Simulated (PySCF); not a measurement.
## Geometry relaxation, with input and output: C$_{2}$H$_{7}$B

- system: C$_{2}$H$_{7}$B, SMILES CBC
- method: PBE0-D3(BJ)/def2-SVPD geometry optimisation, gas phase (PySCF 2.14.0)

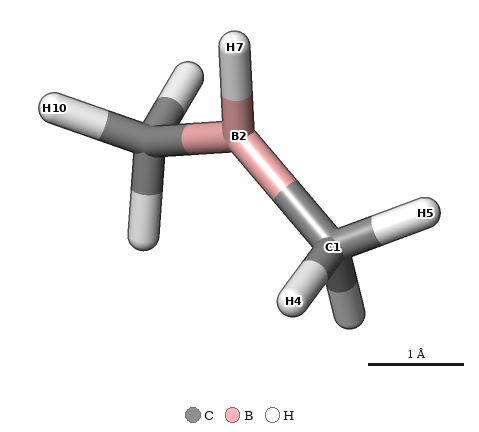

Figure 1. The starting structure (stick view, seen at a tilt; atoms are numbered from 1 in the order of the input). Bond lengths as drawn: B–C 1.57 Å, B–H 1.17 Å and C–H 1.09 Å.

## The input
```
{"job": {"xc": "PBE0", "basis": "def2-SVPD", "d3": "d3bj", "grid": 2, "kind": "geom"}, "charge": 0, "multiplicity": 1}
C     -1.136080    -0.582278     0.527954
B      0.144111     0.327575     0.486078
C      1.058832     0.403465    -0.789128
H     -2.013813     0.057218     0.417922
H     -1.260307    -1.090803     1.482416
H     -1.184890    -1.325542    -0.264477
H      0.423462     0.968148     1.429855
H      1.976411    -0.152467    -0.588849
H      0.616928    -0.025377    -1.685481
H      1.375346     1.420061    -1.016291
```

The first line tells a small driver script what to run in PySCF; the rest is the geometry in Å.

Hardware: 1 CPU thread, shared host.

Run as:
```bash
OMP_NUM_THREADS=1 python <driver script> task.json out
```

## The program's output
```
step   0  E = -105.06083265  max force = 0.019953
step   1  E = -105.06258098  max force = 0.002611
step   2  E = -105.06261065  max force = 0.000888
step   3  E = -105.06262001  max force = 0.000952
step   4  E = -105.06262469  max force = 0.000247
optimisation converged
```

## Trajectory as extended XYZ (Å, eV, eV/Å), 5 frames, from step=0 to step=4
```
10
Properties=species:S:1:pos:R:3:forces:R:3 step=0 energy=-2858.85087
C    -1.1361   -0.5823    0.5280    0.5864   0.1058   0.0466
B     0.1441    0.3276    0.4861   -0.3042  -0.6941  -1.0260
C     1.0588    0.4035   -0.7891   -0.4786   0.1225   0.3301
H    -2.0138    0.0572    0.4179   -0.3649   0.3429  -0.0107
H    -1.2603   -1.0908    1.4824   -0.0859  -0.1244   0.4334
H    -1.1849   -1.3255   -0.2645    0.0069  -0.2444  -0.3718
H     0.4235    0.9681    1.4299    0.2301   0.5293   0.7774
H     1.9764   -0.1525   -0.5888    0.4180  -0.2254   0.1617
H     0.6169   -0.0254   -1.6855   -0.2071  -0.2281  -0.3201
H     1.3754    1.4201   -1.0163    0.1993   0.4159  -0.0207
10
Properties=species:S:1:pos:R:3:forces:R:3 step=1 energy=-2858.89845
C    -1.0890   -0.6267    0.5452   -0.0583  -0.0911  -0.0196
B     0.1428    0.3266    0.4491    0.0392   0.0877   0.1343
C     1.0239    0.4763   -0.8303    0.0210   0.0079  -0.1096
H    -1.9857    0.0180    0.4443    0.0450   0.0036  -0.0011
H    -1.2005   -1.1171    1.5247    0.0218   0.0391  -0.0021
H    -1.1491   -1.3826   -0.2519   -0.0121   0.0120  -0.0106
H     0.4323    0.9929    1.4268   -0.0168  -0.0363  -0.0563
H     1.9625   -0.0786   -0.6293   -0.0396   0.0080   0.0207
H     0.5868    0.0469   -1.7439    0.0096  -0.0165   0.0021
H     1.3446    1.5109   -1.0295   -0.0098  -0.0144   0.0423
10
Properties=species:S:1:pos:R:3:forces:R:3 step=2 energy=-2858.89925
C    -1.0862   -0.6277    0.5425   -0.0103  -0.0457   0.0207
B     0.1442    0.3296    0.4537   -0.0032  -0.0075  -0.0099
C     1.0201    0.4750   -0.8309    0.0052   0.0335  -0.0384
H    -1.9791    0.0205    0.4419    0.0044   0.0150   0.0002
H    -1.1972   -1.1159    1.5225   -0.0022   0.0090   0.0046
H    -1.1471   -1.3806   -0.2573    0.0026   0.0141   0.0029
H     0.4329    0.9948    1.4291   -0.0054  -0.0109  -0.0177
H     1.9563   -0.0803   -0.6255    0.0003  -0.0052   0.0146
H     0.5834    0.0420   -1.7430    0.0022  -0.0021   0.0142
H     1.3412    1.5092   -1.0278    0.0064  -0.0003   0.0088
10
Properties=species:S:1:pos:R:3:forces:R:3 step=3 energy=-2858.89951
C    -1.0896   -0.6318    0.5451    0.0460  -0.0038  -0.0193
B     0.1420    0.3244    0.4461   -0.0086  -0.0195  -0.0306
C     1.0230    0.4778   -0.8352   -0.0489  -0.0058   0.0094
H    -1.9774    0.0230    0.4468   -0.0179   0.0176  -0.0008
H    -1.1959   -1.1116    1.5293   -0.0049  -0.0070   0.0022
H    -1.1593   -1.3864   -0.2520   -0.0017  -0.0006   0.0061
H     0.4301    0.9887    1.4195    0.0089   0.0218   0.0315
H     1.9571   -0.0770   -0.6212    0.0197  -0.0124   0.0077
H     0.5946    0.0458   -1.7514    0.0036   0.0054   0.0011
H     1.3441    1.5135   -1.0217    0.0039   0.0044  -0.0072
10
Properties=species:S:1:pos:R:3:forces:R:3 step=4 energy=-2858.89964
C    -1.0881   -0.6311    0.5442    0.0127  -0.0057   0.0009
B     0.1424    0.3257    0.4479   -0.0023  -0.0051  -0.0077
C     1.0215    0.4771   -0.8343   -0.0119   0.0061   0.0005
H    -1.9767    0.0236    0.4454   -0.0020   0.0054  -0.0001
H    -1.1963   -1.1130    1.5273   -0.0038  -0.0010  -0.0008
H    -1.1560   -1.3848   -0.2537   -0.0015  -0.0001   0.0008
H     0.4309    0.9907    1.4222    0.0013   0.0045   0.0058
H     1.9560   -0.0785   -0.6209    0.0029  -0.0033   0.0036
H     0.5914    0.0446   -1.7492    0.0013   0.0005  -0.0006
H     1.3435    1.5122   -1.0237    0.0033  -0.0012  -0.0024
```

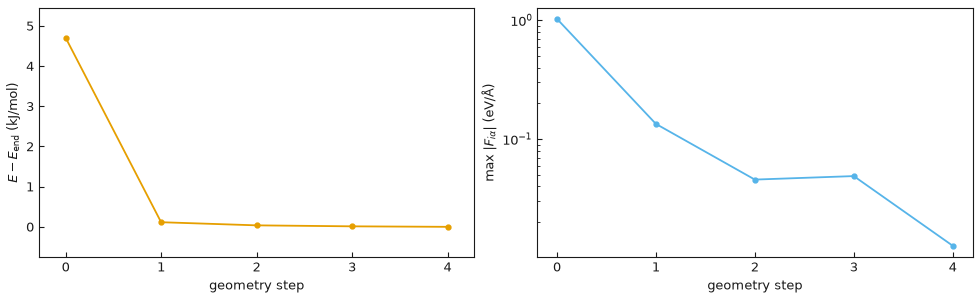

Figure 2. Progress of the relaxation, step by step (steps are counted from 0).

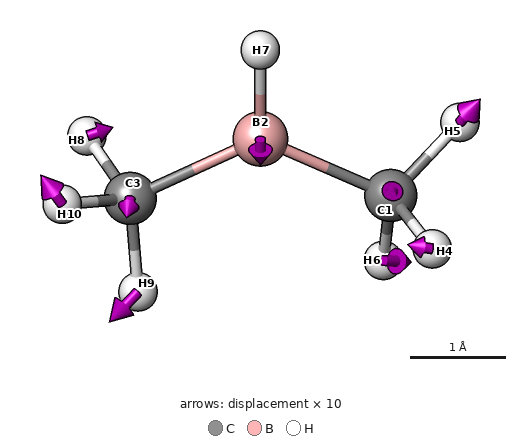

Figure 3. The starting structure with the displacements as pink arrows, magnified 10 times (ball-and-stick view, seen at a tilt). The two geometries are laid on each other by the best rigid fit. Over 4 geometry steps the energy falls by 4.71 kJ/mol. Largest force component: 1 eV/Å at the start, 0.013 eV/Å at the end. H9 moves most after the best rigid fit: 0.046 Å. Largest moves by element: H 0.046 Å, B 0.035 Å, C 0.028 Å. Among the contacts that change: B2–H7 1.174 → 1.214 Å, C1–H4 1.092 → 1.108 Å, C1–H5 1.089 → 1.100 Å, B2–C3 1.571 → 1.562 Å. Among the angles that change: B2–C1–H4 108.3° → 105.3°, B2–C3–H8 108.4° → 105.5°, C1–B2–C3 121.6° → 123.6°. (Atoms are counted from 1 in the order of the input.)

## Summary

```json
{"quantity": "outcome", "value": "converged"}
{"quantity": "total energy", "value": "−105.062625 hartree"}
{"quantity": "dipole moment", "value": "0.43 D"}
{"quantity": "point group", "value": "C2"}
{"quantity": "wall time", "value": "16 s"}
{"quantity": "peak memory", "value": "0.53 GiB"}
```

Hardware: one thread of Arm Neoverse V2. The machine was shared with other jobs.
